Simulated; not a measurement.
Consider Zr$_{11}$Cu$_{2}$Pt$_{3}$.

The calculation's input:

```
crystal:
  lattice:
    - [7.663204, 0.154705, 0.154813]
    - [0.141087, 6.481106, 0.326901]
    - [0.141096, 0.326956, 6.480746]
  atoms:
    - { symbol: Cu, position: [0.0647763608, 0.4939880468, 0.9930440261] }
    - { symbol: Cu, position: [0.7838423442, 0.7389263033, 0.2379770883] }
    - { symbol: Zr, position: [0.9968047766, 0.0630701542, 0.9414016798] }
    - { symbol: Zr, position: [0.4969716091, 0.9744430226, 0.0247686631] }
    - { symbol: Zr, position: [0.2317916463, 0.2198419162, 0.2988440576] }
    - { symbol: Zr, position: [0.4565021978, 0.5051727987, 0.004221887] }
    - { symbol: Zr, position: [0.5587565829, 0.9978799512, 0.4969158537] }
    - { symbol: Zr, position: [0.7794434361, 0.2984853365, 0.2060308791] }
    - { symbol: Zr, position: [0.9968141606, 0.4423643264, 0.5620902038] }
    - { symbol: Zr, position: [0.1781011534, 0.7518188612, 0.2508615763] }
    - { symbol: Zr, position: [0.4969702338, 0.5257434654, 0.4735108358] }
    - { symbol: Zr, position: [0.2317884985, 0.7997873857, 0.7188976745] }
    - { symbol: Zr, position: [0.7794522816, 0.7069749588, 0.7975086874] }
    - { symbol: Pt, position: [0.9417100754, 0.9829415301, 0.4819776576] }
    - { symbol: Pt, position: [0.2974619009, 0.2548958258, 0.7539400754] }
    - { symbol: Pt, position: [0.7043759178, 0.2535445967, 0.752578568] }
basis:
  ecutwfc: 420
kpoints:
  mp_grid: { grid: [5, 5, 5] }
hamiltonian:
  xc: pbe
scf:
  occupations: { method: gaussian, width: 0.1 }
  n_extra_bands: 8
output:
  forces: true
  stress: true
  eigenvalues: true
  populations: true
  dos:
    method: { smearing: { sigma: 0.1, scheme: gaussian } }
    projected: true
    de: 0.02
  write_density: true
  write_potential: true
  elf: true
  volumetric_format: npy
```

Run with:

```sh
dft run input.yaml --threads 4 --pin off --max-ram 9216MiB --backend cpu --events-out ev --progress --plain --runs-dir out
```

Below, planes, directions and counts refer to the conventional cell (a = 9.63 Å, b = 8.70 Å, c = 7.67 Å, α = 90.00°, β = 93.31°, γ = 90.00°).

Space group Cm (the run itself found P1); a generated structure, not necessarily the stable one; computed without spin polarisation.

Theory: DFT PBE, scalar-relativistic, plane waves, PAW.

Q: What will maps of the valence pseudo-density and electron localisation function show?

A: Zr–Cu (2.68 Å): ρ is about 0.27 e/Å³ halfway; the ELF is about 0.20 at the midpoint; no localised pair shows between them.
Cu–Pt (2.71 Å): ρ is about 0.32 e/Å³ halfway; the ELF is about 0.30 at the midpoint (no localised pair shows between them).
Zr–Pt (2.76 Å): the density is about 0.35 e/Å³ at the midpoint; the ELF is about 0.30 at the midpoint: no shared electron pair shows on this line.
Pt–Pt (3.09 Å): ρ is about 0.24 e/Å³ halfway; the ELF is about 0.25 at the midpoint (no localised pair shows between them).

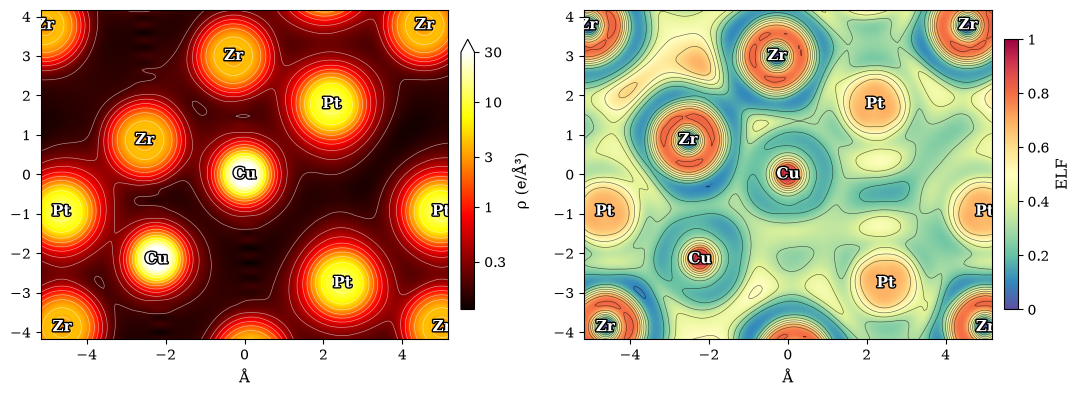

Computed valence pseudo-density and electron localisation function on the (010) plane of the conventional cell, in this order. 

In a PAW calculation such maps are meaningful between the atoms, not at the nuclei.

Run time: the PBE single point behind this (16 atoms in its input) took 55 s of wall time on 4 threads of Intel Xeon 6975P-C (Granite Rapids), with a peak memory of 2.3 GiB. The host was shared, so the time is rough. The program was a development build.
